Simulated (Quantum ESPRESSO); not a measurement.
## Na3SBr (invented, antiperovskite type): deformation potentials from strained cells

Wanted: volume and shear deformation potentials of Na3SBr (invented, antiperovskite type), with elastic constants from the same runs. The cell was relaxed beforehand at this level; its volume lies 28.9 % under that of the starting entry.

Program: Quantum ESPRESSO 7.5. Level of theory: DFT LDA, scalar-relativistic, plane waves, GBRV ultrasoft pseudopotentials. Results are calculated unless marked as measured.

## Step 1: Set-up

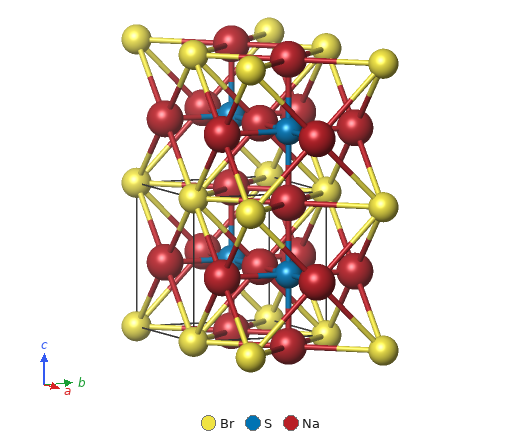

Start, viewed slightly off an axis; bromine yellow, sulfur blue, sodium red. 2×1×2 cells are drawn. Some periodic images of atoms are drawn too.

## Step 2: Ground state

The self-consistent density of the unstrained cell, on which its band runs build.

The input, scf.in:

```
&CONTROL
  calculation = 'scf'
  prefix      = 'x'
  outdir      = './tmp'
  pseudo_dir  = './pseudo'
  tprnfor     = .true.
  tstress     = .true.
/
&SYSTEM
  ibrav       = 0
  nat         = 5
  ntyp        = 3
  ecutwfc     = 45.0
  ecutrho     = 270.0
  occupations = 'fixed'
  nbnd        = 22
/
&ELECTRONS
  conv_thr         = 1.0d-12
  mixing_beta      = 0.7
  electron_maxstep = 100
/
ATOMIC_SPECIES
 Br     79.9040  Br.upf
 S      32.0600  S.upf
 Na     22.9898  Na.upf
CELL_PARAMETERS angstrom
     5.105596298    0.000000000    0.000000000
     0.000000000    5.105596298    0.000000000
     0.000000000    0.000000000    5.105596298
ATOMIC_POSITIONS crystal
 Br     0.000000000   0.000000000   0.000000000
 S      0.500000000   0.500000000   0.500000000
 Na     0.500000000   0.500000000   0.000000000
 Na     0.500000000   0.000000000   0.500000000
 Na     0.000000000   0.500000000   0.500000000
K_POINTS automatic
 4 4 4 0 0 0
```

Started as:

```console
$ OMP_NUM_THREADS=1 mpirun -n 4 pw.x -nk 4 -in scf.in > scf.out
```

Output:

```text
[banners, grids, parts of the stress and lines that vanish by symmetry left out]
Program PWSCF v.7.5
     Message from routine setup:
     using ibrav=0 with symmetry is DISCOURAGED, use correct ibrav instead
[...]
kinetic-energy cutoff     =      45.0000  Ry
     charge density cutoff     =     270.0000  Ry
     scf convergence threshold =      1.0E-12
[...]
Exchange-correlation=  SLA  PZ   NOGX NOGC
[...]
atom    2 type  2   force =     0.00000000    0.00000000    0.00000000
     atom    3 type  3   force =     0.00000000    0.00000000    0.00000000
     atom    4 type  3   force =     0.00000000    0.00000000    0.00000000
     atom    5 type  3   force =     0.00000000    0.00000000    0.00000000
     Total force =     0.000000     Total SCF correction =     0.000000
[...]
total   stress  (Ry/bohr**3)                   (kbar)     P=       -0.31
[...]
XML data file, charge density, pseudopotentials, collected wavefunctions

   JOB DONE.

[key lines of the parts left out:]
!    total energy              =    -356.46262118 Ry
convergence has been achieved in  13 iterations
```

Run time: 14 s. Hardware: 4 MPI ranks of Intel Xeon Platinum 8488C (Sapphire Rapids), shared host; peak memory 0.17 GiB.

A gap read on the k-mesh alone can miss the band edges.

Numbers from this step:

```yaml
free_energy: -4849.9210 eV
energy_per_atom: -969.9842 eV
volume_per_atom: 26.62 Å³
pressure: -0.031 GPa
gap_on_the_ground_state_mesh: 2.403 eV
```

At this level the gap is 2.40 eV on the k-mesh of the self-consistent run, which can miss the band edges.

## Step 3: Curvature at the band edges

The curvature is taken from levels at small steps around each extremum, in 13 directions and at two step lengths.

The input, bands.in:

```
&CONTROL
  verbosity = 'high'
  calculation = 'bands'
  prefix      = 'x'
  outdir      = './tmp'
  pseudo_dir  = './pseudo'
/
&SYSTEM
  nbnd = 31
  ibrav       = 0
  nat         = 5
  ntyp        = 3
  ecutwfc     = 45.0
  ecutrho     = 270.0
  occupations = 'fixed'
/
&ELECTRONS
  diago_full_acc = .true.
  diago_thr_init = 1.0d-9
  conv_thr         = 1.0d-12
  mixing_beta      = 0.7
  electron_maxstep = 100
/
ATOMIC_SPECIES
 Br     79.9040  Br.upf
 S      32.0600  S.upf
 Na     22.9898  Na.upf
CELL_PARAMETERS angstrom
     5.105596298    0.000000000    0.000000000
     0.000000000    5.105596298    0.000000000
     0.000000000    0.000000000    5.105596298
ATOMIC_POSITIONS crystal
 Br     0.000000000   0.000000000   0.000000000
 S      0.500000000   0.500000000   0.500000000
 Na     0.500000000   0.500000000   0.000000000
 Na     0.500000000   0.000000000   0.500000000
 Na     0.000000000   0.500000000   0.500000000
K_POINTS crystal
 159
   0.000000000  0.000000000  0.000000000 1
   0.006500647  0.000000000  0.000000000 1
   0.000000000  0.006500647  0.000000000 1
   0.000000000  0.000000000  0.006500647 1
   0.004596652  0.004596652  0.000000000 1
   0.004596652 -0.004596652  0.000000000 1
   0.004596652  0.000000000  0.004596652 1
   0.004596652  0.000000000 -0.004596652 1
      [... 151 more points cut here ...]
```

Started as:

```console
$ OMP_NUM_THREADS=1 mpirun -n 4 pw.x -nk 4 -in bands.in > bands.out
```

Output:

```text
[banners, grids, parts of the stress and lines that vanish by symmetry left out]
[banner, memory and clock lines left out]
Program PWSCF v.7.5

[...]
kinetic-energy cutoff     =      45.0000  Ry
     charge density cutoff     =     270.0000  Ry
     Exchange-correlation=  SLA  PZ   NOGX NOGC
                           (   1   1   0   0   0   0   0)
[...]
48 Sym. Ops., with inversion, found
[...]
number of k points=   159
[...]
c_bands:  1 eigenvalues not converged
[...]
c_bands:  2 eigenvalues not converged
[...]
c_bands:  2 eigenvalues not converged
[...]
c_bands:  1 eigenvalues not converged
[...]
c_bands:  2 eigenvalues not converged
[...]
c_bands:  1 eigenvalues not converged
[...]
End of band structure calculation
[...]
XML data file, pseudopotentials, collected wavefunctions
```

Elapsed: 75 s, on 4 MPI ranks; peak memory 0.11 GiB.

Numbers from this step:

```yaml
gap: 2.403 eV
least_direct_gap_at_the_extrema: 2.403 eV
```

Principal masses from central differences at 0.008 and 0.03 1/Å; none where several bands meet, where no mass tensor could be fitted or where the gap at the point is too small for a parabola; 0.04 and 0.08 1/Å away from Γ, extrapolated to zero step, since the plane-wave count jumps with k. Band extrema:

```csv
band,point,k1,k2,k3,valleys in the zone,degeneracy,E - E_VBM (eV),direct gap there (eV),m1 (m_e),m2 (m_e),m3 (m_e),DOS mass of one valley (m_e),conductivity mass (m_e),non-parabolicity (1/eV)
conduction,Γ,0,0,0,1,1,2.403,2.403,0.292,0.292,0.292,0.292,0.292,-
valence,Γ,0,0,0,1,3,0,2.403,-,-,-,-,-,-
valence,M,0,-0.5,-0.5,3,1,-0.1888,4.373,0.789,11.7,11.7,4.76,2.09,-
```

The refined gap is 2.403 eV, within a few meV of the value on the ground-state mesh. The valence top is threefold here, which spin–orbit coupling would split.

## Step 4: Ground state of the strained cell: uniform, +1 %

Uniform scaling of the cell gives the volume potentials and the stiffness against it.

The cell differs from the one that the last finished run ended in (a 5.106 → 5.157 Å, b 5.106 → 5.157 Å, c 5.106 → 5.157 Å).

scf.in: that of step 2 with these lines changed.

```diff
@@ -18,3 +18,3 @@
 &ELECTRONS
-  conv_thr         = 1.0d-12
+  conv_thr         = 1.0d-10
   mixing_beta      = 0.7
@@ -27,5 +27,5 @@
 CELL_PARAMETERS angstrom
-     5.105596298    0.000000000    0.000000000
-     0.000000000    5.105596298    0.000000000
-     0.000000000    0.000000000    5.105596298
+     5.156652261    0.000000000    0.000000000
+     0.000000000    5.156652261    0.000000000
+     0.000000000    0.000000000    5.156652261
 ATOMIC_POSITIONS crystal
```

Started as:

```console
$ OMP_NUM_THREADS=1 mpirun -n 4 pw.x -nk 4 -in scf.in > scf.out
```

Output:

```text
[banners, grids, parts of the stress and lines that vanish by symmetry left out]
[banner, memory and clock lines left out]
Program PWSCF v.7.5

[...]
kinetic-energy cutoff     =      45.0000  Ry
     charge density cutoff     =     270.0000  Ry
     scf convergence threshold =      1.0E-10
[...]
Exchange-correlation=  SLA  PZ   NOGX NOGC
                           (   1   1   0   0   0   0   0)
[...]
atom    2 type  2   force =     0.00000000    0.00000000    0.00000000
     atom    3 type  3   force =     0.00000000    0.00000000    0.00000000
     atom    4 type  3   force =     0.00000000    0.00000000    0.00000000
     atom    5 type  3   force =     0.00000000    0.00000000    0.00000000
     Total force =     0.000000     Total SCF correction =     0.000000
[...]
total   stress  (Ry/bohr**3)                   (kbar)     P=       -6.88
[...]
XML data file, charge density, pseudopotentials, collected wavefunctions


[key lines of the parts left out:]
!    total energy              =    -356.46201364 Ry
convergence has been achieved in  12 iterations
```

It took 12 s on 4 MPI ranks; peak memory 0.17 GiB.

The run ends at a pressure of -0.69 GPa.

## Step 5: Strained cell: uniform, +1 %

The levels at the band extrema in this cell.

The input, bands.in:

```
&CONTROL
  verbosity = 'high'
  calculation = 'bands'
  prefix      = 'x'
  outdir      = './tmp'
  pseudo_dir  = './pseudo'
/
&SYSTEM
  nbnd = 29
  ibrav       = 0
  nat         = 5
  ntyp        = 3
  ecutwfc     = 45.0
  ecutrho     = 270.0
  occupations = 'fixed'
/
&ELECTRONS
  diago_full_acc = .true.
  diago_thr_init = 1.0d-9
  conv_thr         = 1.0d-10
  mixing_beta      = 0.7
  electron_maxstep = 100
/
ATOMIC_SPECIES
 Br     79.9040  Br.upf
 S      32.0600  S.upf
 Na     22.9898  Na.upf
CELL_PARAMETERS angstrom
     5.156652261    0.000000000    0.000000000
     0.000000000    5.156652261    0.000000000
     0.000000000    0.000000000    5.156652261
ATOMIC_POSITIONS crystal
 Br     0.000000000   0.000000000   0.000000000
 S      0.500000000   0.500000000   0.500000000
 Na     0.500000000   0.500000000   0.000000000
 Na     0.500000000   0.000000000   0.500000000
 Na     0.000000000   0.500000000   0.500000000
K_POINTS crystal
 2
   0.000000000  0.000000000  0.000000000 1
   0.000000000  0.000000000  0.000000000 1
```

Started as:

```console
$ OMP_NUM_THREADS=1 mpirun -n 4 pw.x -nk 4 -in bands.in > bands.out
```

Output:

```text
[banners, grids, parts of the stress and lines that vanish by symmetry left out]
[banner, memory and clock lines left out]
Program PWSCF v.7.5

[...]
kinetic-energy cutoff     =      45.0000  Ry
     charge density cutoff     =     270.0000  Ry
     Exchange-correlation=  SLA  PZ   NOGX NOGC
                           (   1   1   0   0   0   0   0)
[...]
48 Sym. Ops., with inversion, found
[...]
number of k points=     2
[...]
End of band structure calculation
[...]
XML data file, pseudopotentials, collected wavefunctions
```

Elapsed: 2.9 s, on 4 MPI ranks; peak memory 0.16 GiB.

From the highest filled level of the list; bands 1 to 20 are filled. Levels at the listed points:

```csv
k1,k2,k3,band 18 (eV),band 19 (eV),band 20 (eV),band 21 (eV),band 22 (eV),band 23 (eV)
0,0,0,0,0,0,2.358,5.025,5.025
0,0,0,0,0,0,2.358,5.025,5.025
```

## Step 6: Ground state of the strained cell: uniform, -1 %

The opposite sign, so that central differences cancel the even orders.

The cell differs from the one that the last finished run ended in (a 5.157 → 5.055 Å, b 5.157 → 5.055 Å, c 5.157 → 5.055 Å).

scf.in: that of step 4 with these lines changed.

```diff
@@ -27,5 +27,5 @@
 CELL_PARAMETERS angstrom
-     5.156652261    0.000000000    0.000000000
-     0.000000000    5.156652261    0.000000000
-     0.000000000    0.000000000    5.156652261
+     5.054540335    0.000000000    0.000000000
+     0.000000000    5.054540335    0.000000000
+     0.000000000    0.000000000    5.054540335
 ATOMIC_POSITIONS crystal
```

Started as:

```console
$ OMP_NUM_THREADS=1 mpirun -n 4 pw.x -nk 4 -in scf.in > scf.out
```

Output:

```text
[banners, grids, parts of the stress and lines that vanish by symmetry left out]
[banner, memory and clock lines left out]
Program PWSCF v.7.5

[...]
kinetic-energy cutoff     =      45.0000  Ry
     charge density cutoff     =     270.0000  Ry
     scf convergence threshold =      1.0E-10
[...]
Exchange-correlation=  SLA  PZ   NOGX NOGC
                           (   1   1   0   0   0   0   0)
[...]
atom    2 type  2   force =     0.00000000    0.00000000    0.00000000
     atom    3 type  3   force =     0.00000000    0.00000000    0.00000000
     atom    4 type  3   force =     0.00000000    0.00000000    0.00000000
     atom    5 type  3   force =     0.00000000    0.00000000    0.00000000
     Total force =     0.000000     Total SCF correction =     0.000000
[...]
total   stress  (Ry/bohr**3)                   (kbar)     P=        7.26
[...]
XML data file, charge density, pseudopotentials, collected wavefunctions


[key lines of the parts left out:]
!    total energy              =    -356.46191526 Ry
convergence has been achieved in  11 iterations
```

It took 11 s on 4 MPI ranks; peak memory 0.16 GiB.

The run ends at a pressure of 0.73 GPa.

## Step 7: Strained cell: uniform, -1 %

bands.in: that of step 5 with these lines changed.

```diff
@@ -28,5 +28,5 @@
 CELL_PARAMETERS angstrom
-     5.156652261    0.000000000    0.000000000
-     0.000000000    5.156652261    0.000000000
-     0.000000000    0.000000000    5.156652261
+     5.054540335    0.000000000    0.000000000
+     0.000000000    5.054540335    0.000000000
+     0.000000000    0.000000000    5.054540335
 ATOMIC_POSITIONS crystal
```

Started as:

```console
$ OMP_NUM_THREADS=1 mpirun -n 4 pw.x -nk 4 -in bands.in > bands.out
```

Output:

```text
[banners, grids, parts of the stress and lines that vanish by symmetry left out]
[banner, memory and clock lines left out]
Program PWSCF v.7.5

[...]
kinetic-energy cutoff     =      45.0000  Ry
     charge density cutoff     =     270.0000  Ry
     Exchange-correlation=  SLA  PZ   NOGX NOGC
                           (   1   1   0   0   0   0   0)
[...]
48 Sym. Ops., with inversion, found
[...]
number of k points=     2
[...]
End of band structure calculation
[...]
XML data file, pseudopotentials, collected wavefunctions
```

Elapsed: 2.7 s, on 4 MPI ranks; peak memory 0.16 GiB; 9.8 s of CPU time.

From the highest filled level of the list; bands 1 to 20 are filled. Levels at the listed points:

| k1 | k2 | k3 | band 18 (eV) | band 19 (eV) | band 20 (eV) | band 21 (eV) | band 22 (eV) | band 23 (eV) |
| --- | --- | --- | --- | --- | --- | --- | --- | --- |
| 0 | 0 | 0 | 0 | 0 | 0 | 2.45 | 5.051 | 5.051 |
| 0 | 0 | 0 | 0 | 0 | 0 | 2.45 | 5.051 | 5.051 |

## Step 8: Ground state of the strained cell: along z, +1 %

A stretch along z lowers the symmetry: it can split degenerate edges and shift valleys on the z axis against those on x and y.

The cell differs from the one that the last finished run ended in (a 5.055 → 5.106 Å, b 5.055 → 5.106 Å, c 5.055 → 5.157 Å).

scf.in: that of step 6 with these lines changed.

```diff
@@ -27,5 +27,5 @@
 CELL_PARAMETERS angstrom
-     5.054540335    0.000000000    0.000000000
-     0.000000000    5.054540335    0.000000000
-     0.000000000    0.000000000    5.054540335
+     5.105596298    0.000000000    0.000000000
+     0.000000000    5.105596298    0.000000000
+     0.000000000    0.000000000    5.156652261
 ATOMIC_POSITIONS crystal
```

Started as:

```console
$ OMP_NUM_THREADS=1 mpirun -n 4 pw.x -nk 4 -in scf.in > scf.out
```

Output:

```text
[banners, grids, parts of the stress and lines that vanish by symmetry left out]
[banner, memory and clock lines left out]
Program PWSCF v.7.5

[...]
kinetic-energy cutoff     =      45.0000  Ry
     charge density cutoff     =     270.0000  Ry
     scf convergence threshold =      1.0E-10
[...]
Exchange-correlation=  SLA  PZ   NOGX NOGC
                           (   1   1   0   0   0   0   0)
[...]
atom    2 type  2   force =     0.00000000    0.00000000    0.00000000
     atom    3 type  3   force =     0.00000000    0.00000000    0.00000000
     atom    4 type  3   force =     0.00000000    0.00000000    0.00000000
     atom    5 type  3   force =     0.00000000    0.00000000    0.00000000
     Total force =     0.000000     Total SCF correction =     0.000000
[...]
total   stress  (Ry/bohr**3)                   (kbar)     P=       -2.56
[...]
XML data file, charge density, pseudopotentials, collected wavefunctions


[key lines of the parts left out:]
!    total energy              =    -356.46245204 Ry
convergence has been achieved in  11 iterations
```

The job ended after 15 s (4 MPI ranks; peak memory 0.17 GiB).

The run ends at a pressure of -0.26 GPa.

## Step 9: Strained cell: along z, +1 %

bands.in: that of step 7 with these lines changed.

```diff
@@ -28,5 +28,5 @@
 CELL_PARAMETERS angstrom
-     5.054540335    0.000000000    0.000000000
-     0.000000000    5.054540335    0.000000000
-     0.000000000    0.000000000    5.054540335
+     5.105596298    0.000000000    0.000000000
+     0.000000000    5.105596298    0.000000000
+     0.000000000    0.000000000    5.156652261
 ATOMIC_POSITIONS crystal
```

Started as:

```console
$ OMP_NUM_THREADS=1 mpirun -n 4 pw.x -nk 4 -in bands.in > bands.out
```

Output:

```text
[banners, grids, parts of the stress and lines that vanish by symmetry left out]
[banner, memory and clock lines left out]
Program PWSCF v.7.5

[...]
kinetic-energy cutoff     =      45.0000  Ry
     charge density cutoff     =     270.0000  Ry
     Exchange-correlation=  SLA  PZ   NOGX NOGC
                           (   1   1   0   0   0   0   0)
[...]
16 Sym. Ops., with inversion, found
[...]
number of k points=     2
[...]
End of band structure calculation
[...]
XML data file, pseudopotentials, collected wavefunctions
```

It took 2.8 s on 4 MPI ranks; peak memory 0.16 GiB.

From the highest filled level of the list; bands 1 to 20 are filled. Levels at the listed points:

```csv
k1,k2,k3,band 18 (eV),band 19 (eV),band 20 (eV),band 21 (eV),band 22 (eV),band 23 (eV)
0,0,0,-0.0051,0,0,2.386,4.999,5.069
0,0,0,-0.0051,0,0,2.386,4.999,5.069
```

## Step 10: Ground state of the strained cell: along z, -1 %

The same strain reversed: the difference of the two runs gives the linear term.

The cell differs from the one that the last finished run ended in (c 5.157 → 5.055 Å).

scf.in: that of step 8 with these lines changed.

```diff
@@ -29,3 +29,3 @@
      0.000000000    5.105596298    0.000000000
-     0.000000000    0.000000000    5.156652261
+     0.000000000    0.000000000    5.054540335
 ATOMIC_POSITIONS crystal
```

Started as:

```console
$ OMP_NUM_THREADS=1 mpirun -n 4 pw.x -nk 4 -in scf.in > scf.out
```

Output:

```text
[banners, grids, parts of the stress and lines that vanish by symmetry left out]
[banner, memory and clock lines left out]
Program PWSCF v.7.5

[...]
kinetic-energy cutoff     =      45.0000  Ry
     charge density cutoff     =     270.0000  Ry
     scf convergence threshold =      1.0E-10
[...]
Exchange-correlation=  SLA  PZ   NOGX NOGC
                           (   1   1   0   0   0   0   0)
[...]
atom    2 type  2   force =     0.00000000    0.00000000    0.00000000
     atom    3 type  3   force =     0.00000000    0.00000000    0.00000000
     atom    4 type  3   force =     0.00000000    0.00000000    0.00000000
     atom    5 type  3   force =     0.00000000    0.00000000    0.00000000
     Total force =     0.000000     Total SCF correction =     0.000000
[...]
total   stress  (Ry/bohr**3)                   (kbar)     P=        2.15
[...]
XML data file, charge density, pseudopotentials, collected wavefunctions


[key lines of the parts left out:]
!    total energy              =    -356.46241859 Ry
convergence has been achieved in  11 iterations
```

It took 15 s on 4 MPI ranks; peak memory 0.16 GiB.

The run ends at a pressure of 0.21 GPa.

## Step 11: Strained cell: along z, -1 %

bands.in: that of step 9 with these lines changed.

```diff
@@ -30,3 +30,3 @@
      0.000000000    5.105596298    0.000000000
-     0.000000000    0.000000000    5.156652261
+     0.000000000    0.000000000    5.054540335
 ATOMIC_POSITIONS crystal
```

Started as:

```console
$ OMP_NUM_THREADS=1 mpirun -n 4 pw.x -nk 4 -in bands.in > bands.out
```

Output:

```text
[banners, grids, parts of the stress and lines that vanish by symmetry left out]
[banner, memory and clock lines left out]
Program PWSCF v.7.5

[...]
kinetic-energy cutoff     =      45.0000  Ry
     charge density cutoff     =     270.0000  Ry
     Exchange-correlation=  SLA  PZ   NOGX NOGC
                           (   1   1   0   0   0   0   0)
[...]
16 Sym. Ops., with inversion, found
[...]
number of k points=     2
[...]
End of band structure calculation
[...]
XML data file, pseudopotentials, collected wavefunctions
```

It took 3 s on 4 MPI ranks; peak memory 0.16 GiB.

From the highest filled level of the list; bands 1 to 20 are filled. Levels at the listed points:

```csv
k1,k2,k3,band 18 (eV),band 19 (eV),band 20 (eV),band 21 (eV),band 22 (eV),band 23 (eV)
0,0,0,-0.007,-0.007,0,2.414,5.004,5.075
0,0,0,-0.007,-0.007,0,2.414,5.004,5.075
```

(Part 1 of 2 ends here.)

[Launcher and loader lines and one remark on files are left out of these logs.]

[Logs are printed without paths, hosts, clocks, repeated set-up lines and the standing remarks that a program may print on its own settings, such as how far it seeks lower states.]

[Hosts, paths, dates, database ids (printed as entryN), source tags and the programs' standing remarks are cut or masked in the printed files.]
